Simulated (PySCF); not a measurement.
C3H3AlF3N

```xyz
11

F    -2.9021    2.1702    1.6653
Al   -2.3647    1.1641    0.4810
N    -0.5636    2.0587   -0.0764
C     0.0880    1.2490    0.4343
C     0.3501    0.0454    1.1229
C    -1.1530   -0.4513    1.1318
F    -1.3545   -0.9598   -0.1655
F    -1.2148   -1.5508    1.9259
H    -3.0981    0.8643   -0.7957
H     0.6987    0.2071    2.1431
H     1.0050   -0.6508    0.5953
```

Geometry: GFN2-xTB.

All numbers below come from CAM-B3LYP/def2-SVPD, SCF density, gas phase in PySCF.

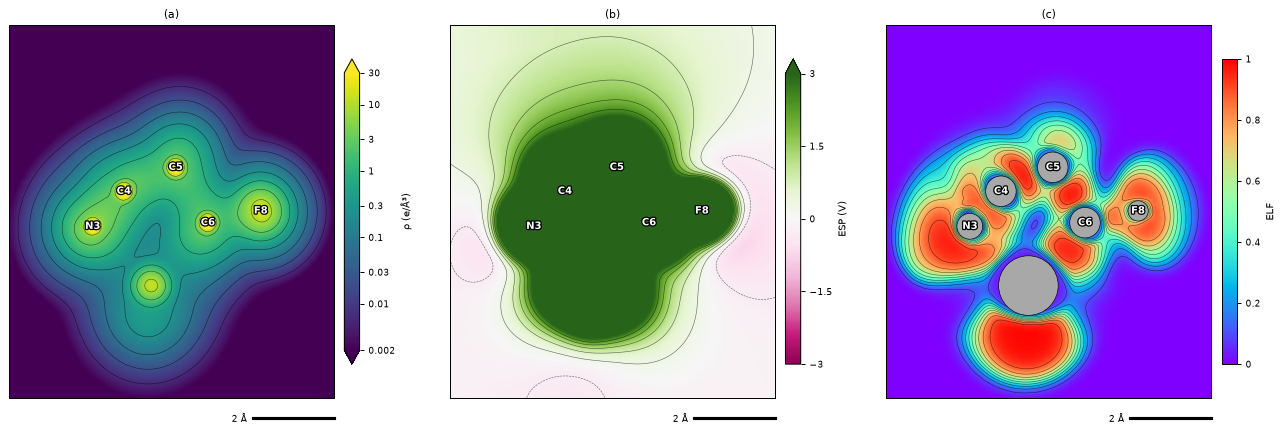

Figure 1. (a) total electron density; (b) electrostatic potential; (c) ELF on the plane of atoms C4, C5 and C6. Grey discs cover the atomic cores in the ELF map.

Interpret the plot.

Answer. Atoms in the plane: N, C and F.
C–N (1.16 Å): ρ is about 3.5 e/Å³ halfway; the ELF peaks at about 0.85 between the atoms (a multiple bond).
C–F (1.36 Å): ρ at the midpoint is about 2.2 e/Å³, with its minimum of 1.7 e/Å³ about 0.5 Å from C; the ELF peaks at about 0.85 between the atoms, as expected for a shared but strongly polarised pair.
C–C (1.41 Å): ρ at the midpoint is about 1.9 e/Å³; the ELF peaks at about 0.95 between the atoms: a covalent bond.
The ELF also peaks beside N3 and F8, away from the bonds: lone-pair regions.
In this plane, outside the dense part of the molecule, the potential is most negative (−0.7 V) near F8.

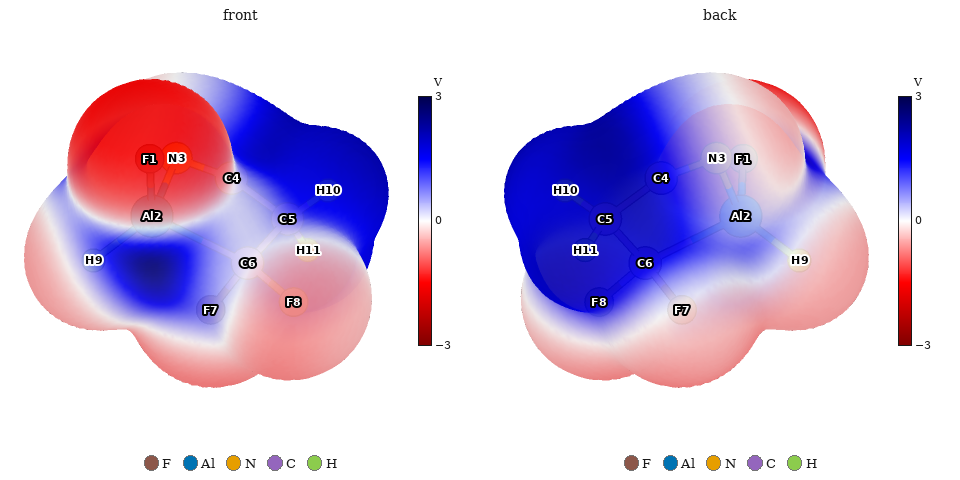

Figure 2. The electrostatic potential painted on the density surface at 0.002 e/bohr³, seen from the front and from behind; the colour scale runs from red (negative) to blue (positive).

Which sites attract a positive test charge, and which a negative one?

Answer. A positive charge is drawn to the negative regions and a negative charge to the positive ones. The most negative region (about −1.6 V) lies over F1, the most positive (about +2.4 V) over Al2 and C4.

How polar is the molecule by this calculation?

Answer. Its dipole moment is 4.55 D.

The TDDFT CAM-B3LYP/def2-SVPD run behind this (11 atoms in its input) took 75 s of wall time on one thread of Arm Neoverse N1, with a peak memory of 0.88 GiB. The host was shared with other jobs.
